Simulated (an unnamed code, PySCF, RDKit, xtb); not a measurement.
# C3H11FGaN: ranking a sample of isomers, part 4 of 4

A sample of isomers of C3H11FGaN is drawn. Aim: find which of them has the lowest free energy at 298.15 K, then its properties. The sample is small against all isomers, and the most stable one of this formula need not be in it.

xtb, the unnamed code and PySCF; isolated molecules. Earlier steps stand in the parts before.

**14. Electronic excitations (TD-PBE0/def2-SVPD)**

An in-house driver calls PySCF's response routines at TD-PBE0/def2-SVPD; it has no typed input.

Standard output:

```text
coarse grid: 60568 points
cycle   1  E = -2199.3458366870  dE = -4.256e-01  |g| = 8.253e-01  |ddm| = 5.103e+00
cycle   2  E = -2199.1494968724  dE =  1.963e-01  |g| = 1.383e+00  |ddm| = 2.091e+00
cycle   3  E = -2199.4668605585  dE = -3.174e-01  |g| = 1.609e-01  |ddm| = 1.378e+00
cycle   4  E = -2199.4713322482  dE = -4.472e-03  |g| = 4.612e-02  |ddm| = 1.842e-01
cycle   5  E = -2199.4717189918  dE = -3.867e-04  |g| = 7.734e-03  |ddm| = 5.440e-02
cycle   6  E = -2199.4717340463  dE = -1.505e-05  |g| = 2.473e-03  |ddm| = 1.497e-02
cycle   7  E = -2199.4717355529  dE = -1.507e-06  |g| = 4.753e-04  |ddm| = 3.591e-03
final grid: 128608 points
cycle   8  E = -2199.4716731537  dE = -1.673e-07  |g| = 5.806e-04  |ddm| = 9.382e-03
cycle   9  E = -2199.4716731060  dE =  4.774e-08  |g| = 7.390e-04  |ddm| = 1.732e-03
cycle  10  E = -2199.4716732361  dE = -1.301e-07  |g| = 4.761e-05  |ddm| = 8.676e-04
cycle  11  E = -2199.4716732366  dE = -5.180e-10  |g| = 1.482e-05  |ddm| = 8.953e-05
converged SCF energy = -2199.4716732366

Static polarisability (au): isotropic 78.130, principal 71.546 73.516 89.329

Singlet excitations
state   eV       nm        f      main configurations
  1   5.7410    216.0   0.00188   H->L 0.98
  2   6.5935    188.0   0.01781   H->L+1 0.95
  3   6.9548    178.3   0.01375   H->L+2 0.96
  4   7.2547    170.9   0.10423   H-1->L 0.78, H->L+3 0.18
  5   7.4019    167.5   0.09873   H->L+3 0.79, H-1->L 0.18
  6   7.8596    157.7   0.00916   H-2->L 0.90
  7   7.9148    156.6   0.10155   H->L+4 0.74
  8   7.9962    155.1   0.05359   H-3->L 0.71, H->L+5 0.16

Triplet excitations (Tamm-Dancoff, eV): 5.6449 6.2274 6.7398
```

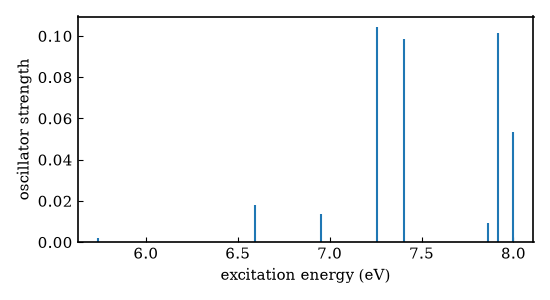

Vertical excitations as sticks.

The roots found:

| excited state | energy (eV) | strength |
| --- | --- | --- |
| 1 | 5.741 | 0.0019 |
| 2 | 6.593 | 0.0178 |
| 3 | 6.955 | 0.0138 |
| 4 | 7.255 | 0.1042 |
| 5 | 7.402 | 0.0987 |
| 6 | 7.860 | 0.0092 |
| 7 | 7.915 | 0.1016 |
| 8 | 7.996 | 0.0536 |

**15. NMR shieldings (GIAO PBE0/pcSseg-1)**

An in-house driver calls PySCF's response routines at GIAO PBE0/pcSseg-1; it has no typed input.

Standard output:

```text
coarse grid: 60568 points
cycle   1  E = -2199.5042080234  dE = -4.232e-01  |g| = 1.175e+00  |ddm| = 3.490e+00
cycle   2  E = -2199.2745256500  dE =  2.297e-01  |g| = 1.705e+00  |ddm| = 1.819e+00
cycle   3  E = -2199.6611083821  dE = -3.866e-01  |g| = 2.365e-01  |ddm| = 1.303e+00
cycle   4  E = -2199.6689864672  dE = -7.878e-03  |g| = 7.468e-02  |ddm| = 1.851e-01
cycle   5  E = -2199.6697573349  dE = -7.709e-04  |g| = 1.009e-02  |ddm| = 5.271e-02
cycle   6  E = -2199.6697798622  dE = -2.253e-05  |g| = 3.255e-03  |ddm| = 1.205e-02
cycle   7  E = -2199.6697822655  dE = -2.403e-06  |g| = 7.418e-04  |ddm| = 2.940e-03
final grid: 128608 points
cycle   8  E = -2199.6697038768  dE = -8.927e-08  |g| = 8.936e-04  |ddm| = 2.309e-03
cycle   9  E = -2199.6697037725  dE =  1.043e-07  |g| = 1.145e-03  |ddm| = 1.589e-03
cycle  10  E = -2199.6697040521  dE = -2.796e-07  |g| = 7.576e-05  |ddm| = 8.734e-04
cycle  11  E = -2199.6697040532  dE = -1.095e-09  |g| = 2.175e-05  |ddm| = 6.914e-05
cycle  12  E = -2199.6697040532  dE = -6.003e-11  |g| = 4.446e-06  |ddm| = 1.657e-05
converged SCF energy = -2199.6697040532

GIAO shielding tensors (ppm)
atom      isotropic    diamagn.    paramagn.     s11        s22        s33       span
  0 C      164.533     247.211     -82.677    152.102    158.443    183.055     30.954
  1 C      162.161     245.840     -83.679    154.864    162.809    168.809     13.945
  2 C      166.642     254.676     -88.034    154.778    160.614    184.535     29.757
  3 F      360.969     478.655    -117.686    268.549    366.256    448.103    179.554
  4 Ga    1465.542    2639.727   -1174.184   1231.594   1430.936   1734.096    502.502
  5 N      228.517     317.800     -89.284    212.672    229.281    243.597     30.925
  6 H       30.144      28.185       1.959     25.559     27.109     37.763     12.204
  7 H       30.332      29.439       0.893     26.911     28.183     35.901      8.991
  8 H       29.644      29.689      -0.045     23.975     30.841     34.116     10.141
  9 H       29.767      32.222      -2.455     25.337     28.461     35.503     10.167
 10 H       29.524      31.294      -1.770     23.787     28.056     36.729     12.943
 11 H       31.078      33.650      -2.572     26.598     30.758     35.879      9.281
 12 H       30.720      33.980      -3.260     25.487     29.625     37.048     11.560
 13 H       26.685      29.090      -2.405     20.477     21.192     38.386     17.908
 14 H       29.623      30.244      -0.621     23.030     26.750     39.090     16.060
 15 H       29.008      27.427       1.581     22.038     27.647     37.339     15.301
 16 H       29.334      27.165       2.169     22.968     24.513     40.522     17.554
```

Isotropic shieldings, averaged over atoms that the bond graph makes equivalent (absolute, not shifts):

| atoms | shielding (ppm) |
| --- | --- |
| C1 | 164.5 |
| C2 | 162.2 |
| C3 | 166.6 |
| F4 | 361.0 |
| Ga5 | 1465.5 |
| N6 | 228.5 |
| H7, H8, H9 | 30.04 |
| H10, H11 | 29.65 |
| H12, H13 | 30.90 |
| H14 | 26.68 |
| H15, H16, H17 | 29.32 |

**16. The cation at the same geometry (PBE0/def2-SVPD)**

Contents of input.yaml:

```yaml
crystal:
  periodic: [false, false, false]
  atoms:
    - {symbol: C, position_ang: [2.172871, -0.083182, -1.549148]}
    - {symbol: C, position_ang: [1.188779, 0.347632, -0.464637]}
    - {symbol: C, position_ang: [0.348735, -0.817393, 0.077057]}
    - {symbol: F, position_ang: [0.106660, -2.619034, -2.503386]}
    - {symbol: Ga, position_ang: [-0.816513, -1.661432, -1.280644]}
    - {symbol: N, position_ang: [-1.371315, -3.522485, -0.395158]}
    - {symbol: H, position_ang: [2.740185, 0.772420, -1.949053]}
    - {symbol: H, position_ang: [2.900248, -0.810713, -1.150693]}
    - {symbol: H, position_ang: [1.658880, -0.582126, -2.387827]}
    - {symbol: H, position_ang: [0.519629, 1.131457, -0.866968]}
    - {symbol: H, position_ang: [1.746661, 0.833355, 0.359055]}
    - {symbol: H, position_ang: [1.020760, -1.598186, 0.484714]}
    - {symbol: H, position_ang: [-0.278158, -0.476600, 0.922150]}
    - {symbol: H, position_ang: [-2.169276, -1.120486, -1.868945]}
    - {symbol: H, position_ang: [-0.984702, -3.703253, 0.532380]}
    - {symbol: H, position_ang: [-0.908478, -4.149309, -1.060904]}
    - {symbol: H, position_ang: [-2.366146, -3.750113, -0.379127]}
basis:
  gaussian:
    orbitals: def2-SVPD
total_charge: 1
magnetization:
  spin_polarized: true
  initial_magnetization: 1
hamiltonian:
  xc: pbe0
```

Started as:

```sh
dft run input.yaml --threads 4 --pin off --max-ram 7830MiB --events-out events.jsonl --progress --plain --runs-dir runs
```

Standard output (excerpt; [...] marks lines left out):

```text
Warning: RAYON_NUM_THREADS=4 ignored (pool sized by the plan → 4); use --threads N
Functional definition: PBE0
  name "PBE0"
[...]
2021 factors; their error is unknown
[...]
mean field -59841.65449446 eV, -2199.1402405413 hartree, gradient 6.4e-5 eV, S^2 0.758095; 0 other end points of the search recorded, 0 dependent functions left out
reference -59841.65453718 eV, -2199.1402421110 hartree; 38, 37 occupied and 191, 192 virtual orbitals, 2021 factors
Total energy: -59841.65453718 eV, -2199.1402421110 hartree
```

It took 9.6 s on 4 threads of Arm Neoverse V2, shared host; peak memory 1.1 GiB.

Difference from the parent: 9.02 eV.

**17. The anion at the same geometry (PBE0/def2-SVPD)**

Edit input.yaml of step 16 so:

```diff
@@ -21,9 +21,6 @@
 basis:
-  gaussian:
-    orbitals: def2-SVPD
-total_charge: 1
-magnetization:
-  spin_polarized: true
-  initial_magnetization: 1
-hamiltonian:
-  xc: pbe0
+  gaussian: {orbitals: def2-SVPD}
+hamiltonian: {xc: pbe0}
+total_charge: -1
+magnetization: {spin_polarized: true, initial_magnetization: 1}
+scf: {lower_state_search: "off"}
```

Started as:

```sh
dft run input.yaml --threads 4 --pin off --max-ram 7830MiB --events-out events.jsonl --progress --plain --runs-dir runs
```

Standard output (excerpt; [...] marks lines left out):

```text
Warning: RAYON_NUM_THREADS=4 ignored (pool sized by the plan → 4); use --threads N
Functional definition: PBE0
  name "PBE0"
[...]
2021 factors; their error is unknown
[...]
mean field -59849.92659695 eV, -2199.4442347006 hartree, gradient 7.8e-6 eV, S^2 0.750259; 0 other end points of the search recorded, 0 dependent functions left out
reference -59849.92664772 eV, -2199.4442365663 hartree; 39, 38 occupied and 190, 191 virtual orbitals, 2021 factors
Total energy: -59849.92664772 eV, -2199.4442365663 hartree
Checks for a lower state left out: stability, starts, cluster_reference, orbital_swaps, neighbouring_geometries, increment
```

Wall time 7.8 s (4 threads of Arm Neoverse V2, shared host); peak memory 0.99 GiB.

Parent less the species with the added electron: -0.74 eV. The extra electron isn't bound at this geometry, so the number measures the basis, not the molecule.

**18. The triplet at the same geometry (PBE0/def2-SVPD)**

Edit input.yaml of step 17 so:

```diff
@@ -1 +1,3 @@
+basis:
+  gaussian: {orbitals: def2-SVPD}
 crystal:
@@ -8,3 +10,3 @@
     - {symbol: Ga, position_ang: [-0.816513, -1.661432, -1.280644]}
-    - {symbol: N, position_ang: [-1.371315, -3.522485, -0.395158]}
+    - {symbol: "N", position_ang: [-1.371315, -3.522485, -0.395158]}
     - {symbol: H, position_ang: [2.740185, 0.772420, -1.949053]}
@@ -20,7 +22,3 @@
     - {symbol: H, position_ang: [-2.366146, -3.750113, -0.379127]}
-basis:
-  gaussian: {orbitals: def2-SVPD}
-hamiltonian: {xc: pbe0}
-total_charge: -1
-magnetization: {spin_polarized: true, initial_magnetization: 1}
-scf: {lower_state_search: "off"}
+magnetization: {spin_polarized: true, initial_magnetization: 2}
+hamiltonian: {xc: {name: PBE0}}
```

Started as:

```sh
dft run input.yaml --threads 4 --pin off --max-ram 7830MiB --events-out events.jsonl --progress --plain --runs-dir runs
```

Standard output (excerpt; [...] marks lines left out):

```text
Warning: RAYON_NUM_THREADS=4 ignored (pool sized by the plan → 4); use --threads N
Functional definition: PBE0
  name "PBE0"
[...]
2021 factors; their error is unknown
[...]
mean field -59844.70701398 eV, -2199.2524185645 hartree, gradient 5.1e-6 eV, S^2 2.007546; 7 other end points of the search recorded, 0 dependent functions left out
reference -59844.70707831 eV, -2199.2524209285 hartree; 39, 37 occupied and 190, 192 virtual orbitals, 2021 factors
Total energy: -59844.70707831 eV, -2199.2524209285 hartree
```

Run time: 23 s. Hardware: 4 threads of Arm Neoverse V2, shared host; peak memory 1.2 GiB.

It lies 5.96 eV above the singlet.

**19. What came out**

The summary covers parts 1 to 4.

| quantity | value |
| --- | --- |
| lowest structure found | CC[CH2][Ga@H-]([NH3+])[F], singlet |
| next finalist | C[CH](C)[Ga@H-]([NH3+])[F], singlet, 0.7 kcal/mol higher in G |
| share at equilibrium, among the finalists | 76.0 % |
| funnel | 17 starts, 17 minima at GFN2-xTB, 7 screening runs, 3 relaxed, 3 ranked |
| dipole moment (PBE0/def2-SVPD) | 5.22 D |
| HOMO energy (PBE0/def2-SVPD) | -7.08 eV |
| LUMO energy (PBE0/def2-SVPD) | -0.37 eV |
| HOMO–LUMO gap (PBE0/def2-SVPD) | 6.71 eV |
| lowest excitation (TD-PBE0/def2-SVPD) | 5.74 eV (f = 0.002) |
| strongest of the states computed, same level | 7.25 eV (f = 0.104) |
| lowest triplet excitation, same level, Tamm-Dancoff | 5.64 eV |
| vertical ionisation energy | 9.02 eV |
| vertical electron affinity | -0.74 eV (unbound: the value depends on the basis) |
| vertical triplet less singlet | +5.96 eV |

In words: `CC[CH2][Ga@H-]([NH3+])[F]` comes out lowest. Its margin of 0.7 kcal/mol is inside the likely error of CCSD(T)/def2-SVP + MP2/def2-TZVPP - MP2/def2-SVP with harmonic terms (about 1.5 kcal/mol), so the order of the first two is not settled. HF/STO-3G, r2SCAN-D4/def2-SVP, r2SCAN-D4/def2-SVP, relaxed, HF/def2-SVP and MP2/def2-SVP already put its bonding pattern lowest among the structures in one piece; GFN2-xTB favours the singlet C[N+](C)(C)[GaH2-][F]. 2 minima inside the window were never screened. The search is not exhaustive (a finite list of starts, one conformer a finalist), so a lower isomer can't be ruled out. Only 6 drawn patterns were tried, so whole families of isomers are missing, and the result ranks this sample alone.
